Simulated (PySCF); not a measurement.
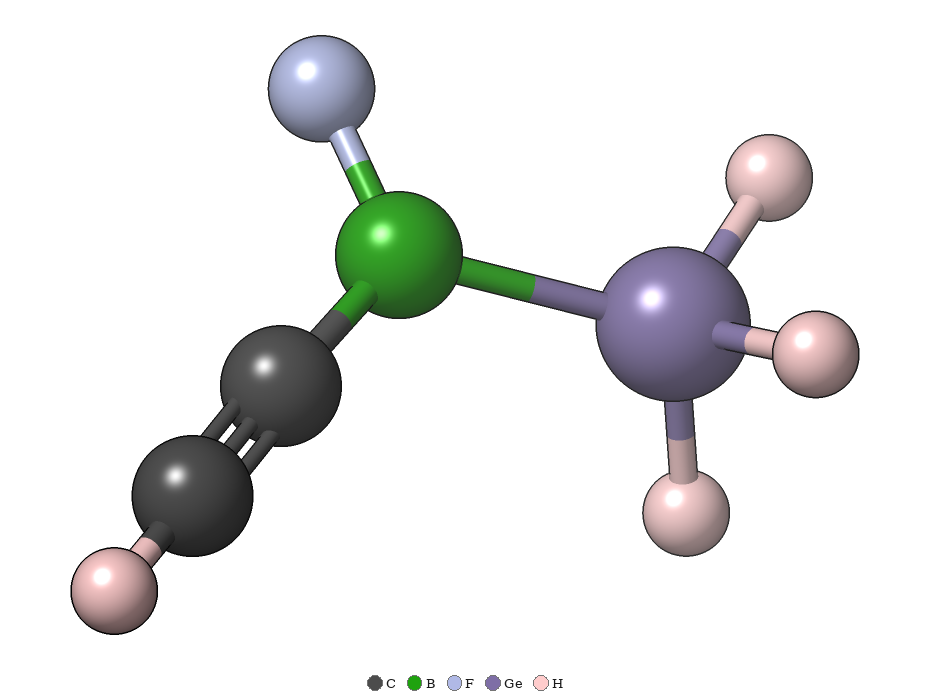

Computed geometry: GFN2-xTB optimisation. No frequency run is at hand to confirm it as a minimum. Method: CAM-B3LYP/def2-SVPD, gas phase (PySCF 2.14.0). Excitations: vertical, linear response.

What does the calculation give?

The species is C2H4BFGe (`C#C[B](F)[GeH3]`).
- dipole moment: 1.83 D
- HOMO energy (Kohn–Sham orbital): −9.71 eV
- LUMO energy (Kohn–Sham orbital): −1.20 eV
- HOMO–LUMO gap: 8.51 eV
- mean static polarisability: 67.5 bohr³
- lowest vertical singlet excitation: 4.49 eV
- its oscillator strength: 0.004
- brightest of the 8 lowest singlets: 8.01 eV
- its oscillator strength: 0.30

The geometry is semi-empirical. Around B, Ge such bond lengths and angles can be off by a tenth of an ångström or more and by several degrees, and values that hang on the shape move with them.

Timing: the TDDFT CAM-B3LYP/def2-SVPD run behind this (9 atoms in its input) took 32 s of wall time on one thread of Arm Neoverse N1, with a peak memory of 0.68 GiB. The host was shared with other jobs, which can slow a run.
